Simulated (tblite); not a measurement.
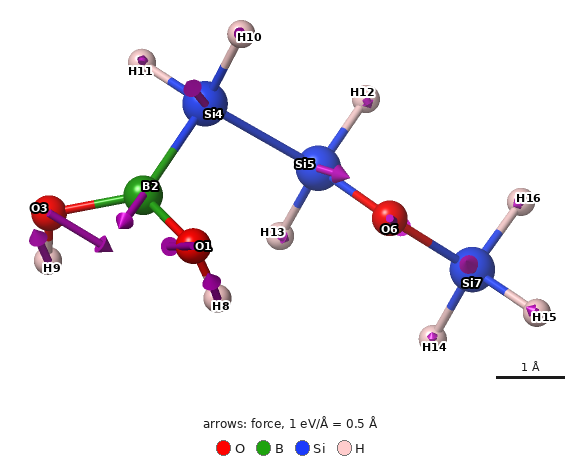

Starting geometry of BSi3H9O3 with the computed forces as purple arrows. The picture is a ball-and-stick view, seen at a tilt.

Level of theory: tblite, GFN2-xTB geometry optimisation, gas phase. 

Is this structure relaxed? If not, where do the atoms go?

Answer. It isn't relaxed: the largest force vector, on O6, is 3.03 eV/Å. The final displacements have little in common with the starting forces (cosine between the two patterns 0.23). The energy falls by 54.7 kcal/mol in 247 geometry steps. The atom that moves furthest after the best rigid fit is H13 (2.26 Å). By element the largest moves are H 2.26 Å, O 1.82 Å, Si 1.09 Å, B 0.82 Å. Near-neighbour distances that change, for instance: Si5–Si7 2.744 → 3.219 Å, O6–Si7 1.725 → 1.606 Å, O1–B2 1.474 → 1.355 Å, Si4–Si5 2.225 → 2.321 Å. Among the angles between lasting bonds that change: Si5–O6–Si7 105.9° → 165.7°, B2–O1–H8 104.4° → 118.4°, B2–O3–H9 104.8° → 118.3°. Groups turn about O1–B2 by about 85°, B2–O3 by about 85°, Si4–Si5 by about 55°. Cost: 3.4 s on 1 thread of Arm Neoverse N1, with other jobs on the host.
